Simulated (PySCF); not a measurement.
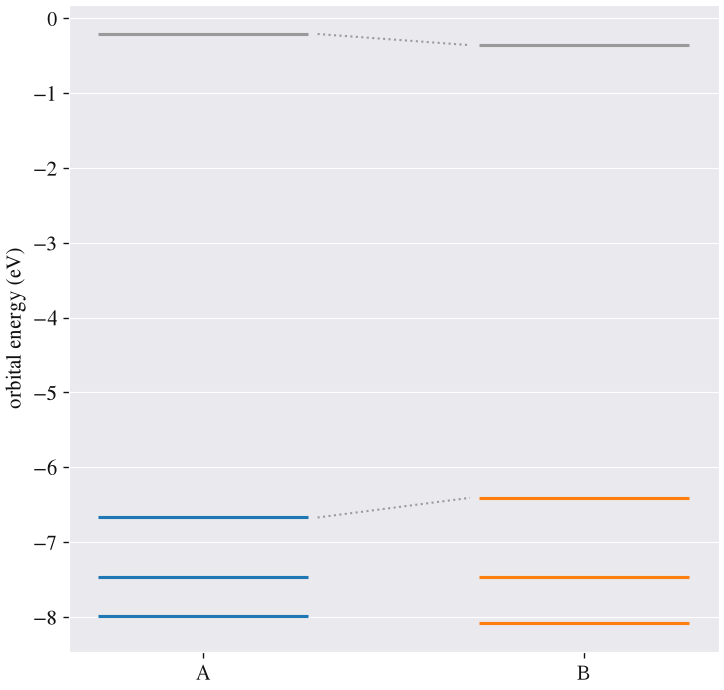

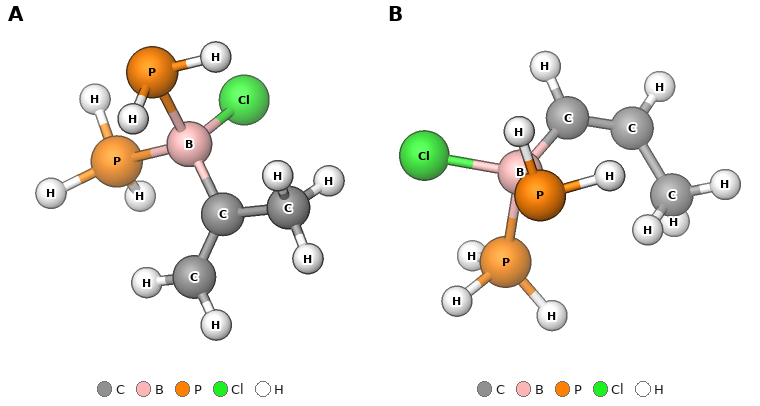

Related molecules: A is C₃H₁₀BClP₂, SMILES C=C(C)[B@-](P)([PH3+])Cl; B is C₃H₁₀BClP₂, SMILES C/C=C\[B@-](P)([PH3+])Cl. Frontier orbital energies, PBE0/def2-SVPD in PySCF 2.14.0, at a GFN2-xTB geometry (no frequency check); drawn are at most three filled levels and, in grey, the LUMO with any level within 0.03 eV of it; dotted lines join the HOMOs and the LUMOs.

> What does the change do to the frontier levels?

From A to B the HOMO rises by 0.26 eV and the LUMO falls by 0.15 eV, so the separation goes from 6.46 to 6.05 eV.

Limits of at least one run: one conformer of a flexible molecule; the tight-binding geometry is rougher than a DFT one and adds to the error.

Run times: of two timed runs behind this (TDDFT PBE0/def2-SVPD; inputs of 17 atoms), the shorter took 96 s of wall time and the longer 1.8 min, on one thread of Arm Neoverse N1. The hosts were shared, so the times are rough.
